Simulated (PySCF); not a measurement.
| atom | x (Å) | y (Å) | z (Å) |
| --- | --- | --- | --- |
| C | 2.9444 | -0.0561 | 0.2313 |
| C | 1.8492 | -0.7106 | -0.1061 |
| C | 0.6073 | -0.0690 | -0.6356 |
| C | -0.5711 | -0.2701 | 0.3209 |
| Si | -2.1774 | 0.5321 | -0.3100 |
| O | -3.4183 | 0.2717 | 0.7112 |
| H | 3.8146 | -0.5542 | 0.6245 |
| H | 3.0176 | 1.0141 | 0.1228 |
| H | 1.7974 | -1.7858 | 0.0154 |
| H | 0.7789 | 0.9981 | -0.7869 |
| H | 0.3585 | -0.5103 | -1.6045 |
| H | -0.2934 | 0.1381 | 1.2969 |
| H | -0.7241 | -1.3416 | 0.4716 |
| H | -2.6698 | -0.1064 | -1.5232 |
| H | -1.9524 | 1.9723 | -0.4782 |
| H | -3.3688 | 0.4868 | 1.6384 |

Geometry: GFN2-xTB.

Level of theory: PySCF 2.14.0, B3LYP/def2-SVPD, SCF density, gas phase.

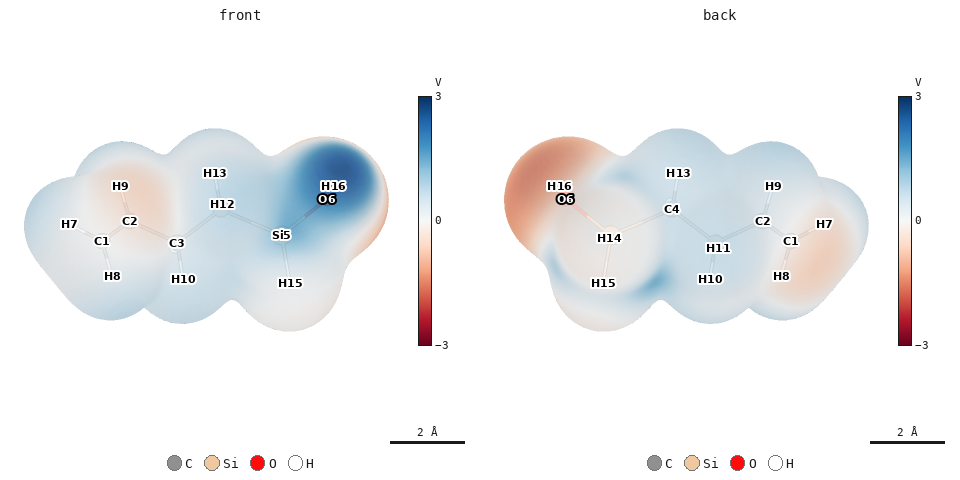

C$_{4}$H$_{10}$OSi. The molecular electrostatic potential painted on the density surface at 0.002 e/bohr³, seen from the front and from behind; red is negative and blue positive.

**Which sites attract a positive test charge, and which a negative one?**

A positive charge is drawn to the negative regions and a negative charge to the positive ones. The most negative region (about −1.4 V, or −32 kcal/mol for a unit charge) lies over O6, the most positive (about +2.5 V, or +58 kcal/mol for a unit charge) over H16. O6 is a likely acceptor of a hydrogen bond.

**What dipole moment does the calculation give?**

Its dipole moment is 1.36 D.

Cost: the TDDFT B3LYP/def2-SVPD run behind this (16 atoms in its input) needed 37 s on one thread of Arm Neoverse V1, with a peak memory of 0.81 GiB. The host was shared, so the time is rough.
